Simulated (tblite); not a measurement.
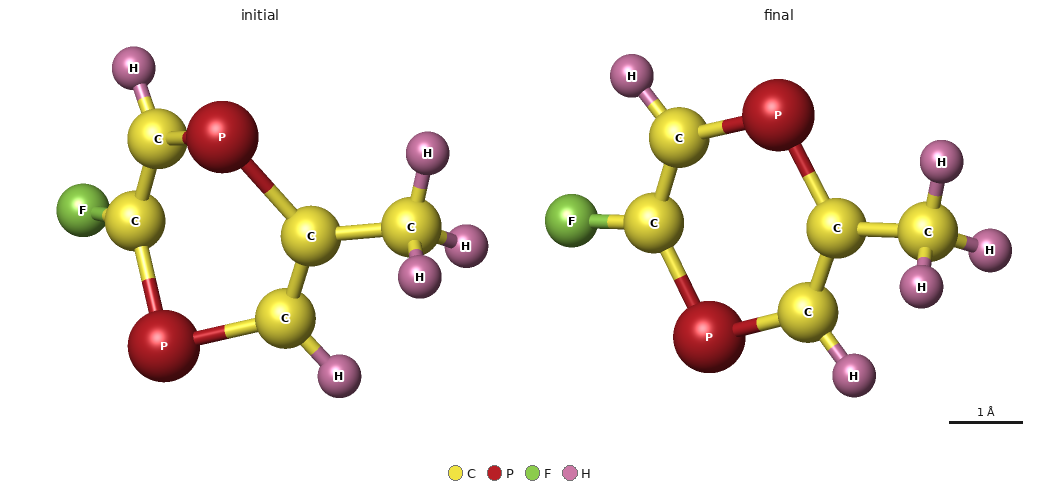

The structure of C$_{5}$H$_{5}$FP$_{2}$ before (left) and after (right) a relaxation, at one scale.

Style: ball-and-stick. Shown at a tilt.

Method: GFN2-xTB geometry optimisation, gas phase in tblite. 

Question: What changed between the two?

Answer: The energy falls by 26.0 kcal/mol in 48 geometry steps. The atom that moves furthest after the best rigid fit is a P atom (0.86 Å). Largest moves by element: P 0.86 Å, F 0.62 Å, H 0.34 Å, C 0.22 Å. Among the contacts that change: C–P 1.871 → 1.751 Å, C–P 1.839 → 1.735 Å, C–F 1.340 → 1.360 Å, C–C 1.387 → 1.376 Å. Among the angles between lasting bonds that change: P–C–C 124.6° → 130.7°, C–P–C 97.0° → 102.7°, C–C–P 126.1° → 131.3°. Among other motions, torsion angles change about C–P by about 40°, C–P by about 40°, C–P by about 35°.

Run time: the GFN2-xTB geometry optimisation behind this (13 atoms in its input) took 0.26 s of wall time on one thread of Arm Neoverse V2, with a peak memory of 0.18 GiB. The host was shared with other jobs, which can slow a run.
